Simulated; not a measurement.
System: CH₉BOSi.

```json
{"atom": "B", "x (Å)": "-0.9786", "y (Å)": "-0.2071", "z (Å)": "0.6197"}
{"atom": "O", "x (Å)": "0.3420", "y (Å)": "0.6508", "z (Å)": "1.0664"}
{"atom": "C", "x (Å)": "0.8828", "y (Å)": "1.5430", "z (Å)": "0.0798"}
{"atom": "H", "x (Å)": "-1.2698", "y (Å)": "-0.7865", "z (Å)": "1.6375"}
{"atom": "H", "x (Å)": "-1.7696", "y (Å)": "0.6441", "z (Å)": "0.2996"}
{"atom": "H", "x (Å)": "1.0196", "y (Å)": "0.0304", "z (Å)": "1.3604"}
{"atom": "Si", "x (Å)": "-0.4395", "y (Å)": "-1.4995", "z (Å)": "-0.8479"}
{"atom": "H", "x (Å)": "1.7248", "y (Å)": "2.0796", "z (Å)": "0.5156"}
{"atom": "H", "x (Å)": "0.0804", "y (Å)": "2.2320", "z (Å)": "-0.1697"}
{"atom": "H", "x (Å)": "1.1841", "y (Å)": "0.9895", "z (Å)": "-0.8112"}
{"atom": "H", "x (Å)": "0.8726", "y (Å)": "-2.1612", "z (Å)": "-0.5184"}
{"atom": "H", "x (Å)": "-1.4285", "y (Å)": "-2.6019", "z (Å)": "-1.0222"}
{"atom": "H", "x (Å)": "-0.2203", "y (Å)": "-0.9131", "z (Å)": "-2.2094"}
```

The product side of a reaction path; geometry: PBE0-D4/def2-TZVP.

Method: RKS PBE0-D4/def2-TZVPP.

**What can the converged electron density and electron localisation function tell about the bonding?**

C–O (1.44 Å): the density is about 1.9 e/Å³ at the midpoint, with its minimum of 1.6 e/Å³ about 0.5 Å from C; the ELF peaks at about 0.90 between the atoms; a shared but strongly polarised pair.
B–O (1.64 Å): the density is about 1 e/Å³ at the midpoint; the ELF peaks at about 0.90 between the atoms, as expected for a polar covalent bond.
C–H (1.09 Å): the density is about 2.1 e/Å³ at the midpoint; the ELF climbs to about 1 towards the hydrogen, as it does in any bond to H; an ordinary covalent bond to hydrogen.
B–H (1.21 Å): ρ is about 1.2 e/Å³ halfway; the ELF climbs to about 1 towards the hydrogen (an ordinary covalent bond to hydrogen).

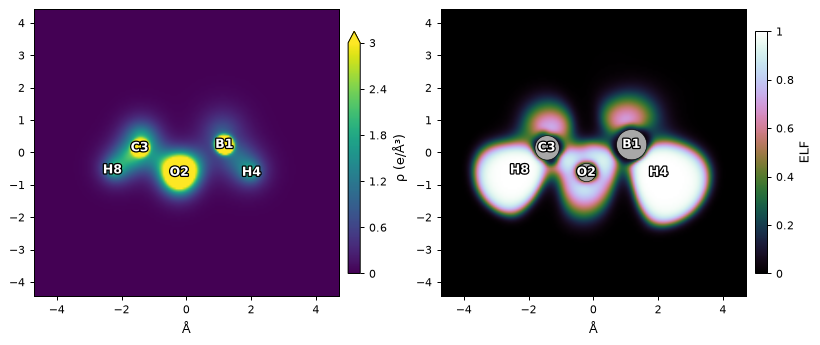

Computed electron density and electron localisation function on the plane of atoms B1, O2 and C3, in this order. Grey discs cover the atomic cores in the ELF map. 

Cost: a run of the PBE0-D4/def2-TZVPP calculation behind this (13 atoms in its input) took 2.7 s of wall time on 4 threads of Arm Neoverse V1. Launch command: `dft run in.yaml --threads 4 --pin off --events-out ev --progress --plain --max-ram 9574MiB`. The host was shared with other jobs. The program was a development build.
